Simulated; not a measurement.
```xyz
12

Zn    0.1402   -0.3452    0.3973
C     0.9002    1.0337    1.5607
C    -0.4597   -1.9540   -0.5428
H    -0.3365    2.0574   -1.2657
O    -0.7745    1.2044   -1.2065
H     1.6962    1.5864    1.0508
H     0.1340    1.7574    1.8560
H     1.3298    0.6176    2.4753
H     0.0204   -2.0413   -1.5232
H    -1.5414   -1.9259   -0.7076
H    -0.2347   -2.8691    0.0106
H    -0.8739    0.8787   -2.1048
```

The reactant side of a reaction path; geometry: PBE0-D4/def2-TZVP.

Computed with an electronic-structure code, RKS PBE0-D4/def2-TZVPP.

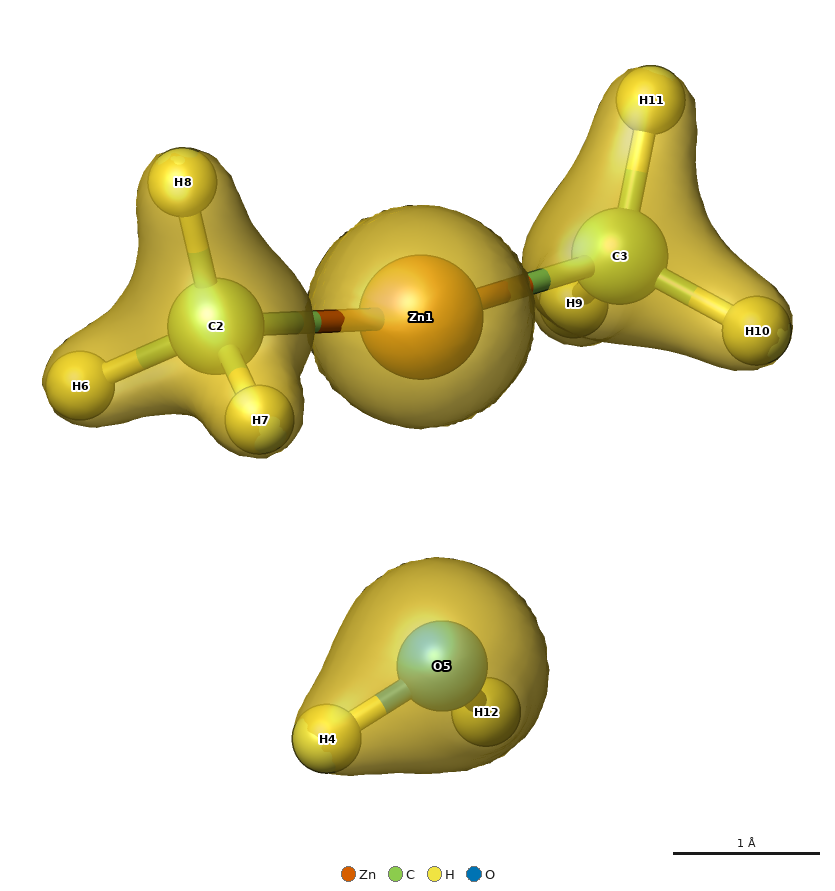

C₂H₆Zn···H₂O. Isosurface of the electron density at 1 e/Å³ (yellow), seen at an oblique angle.

Q: How is the density connected at this value?

A: At this value the surface falls into four separate pieces. It bridges the sampled O–H (0.96 Å) and C–H (1.09 Å) contacts, where the density stays above the isovalue. It is pinched off along the sampled Zn···O (2.41 Å) and C–Zn (1.96 Å) contacts. On the grid the lowest density along these lines, outside the cores, is 0.2 e/Å³ (Zn···O, 2.41 Å), 0.75 e/Å³ (C–Zn, 1.96 Å), 2.5 e/Å³ (O–H, 0.96 Å) and 1.8 e/Å³ (C–H, 1.09 Å).

Time and hardware: the PBE0-D4/def2-TZVPP run behind this (12 atoms in its input) took 2 s (wall time) on 8 threads of Arm Neoverse V1. The command was `dft run in.yaml --threads 8 --pin off --events-out ev --progress --plain --max-ram 19148MiB`. The host was shared, so the time is rough. The program was a development build.
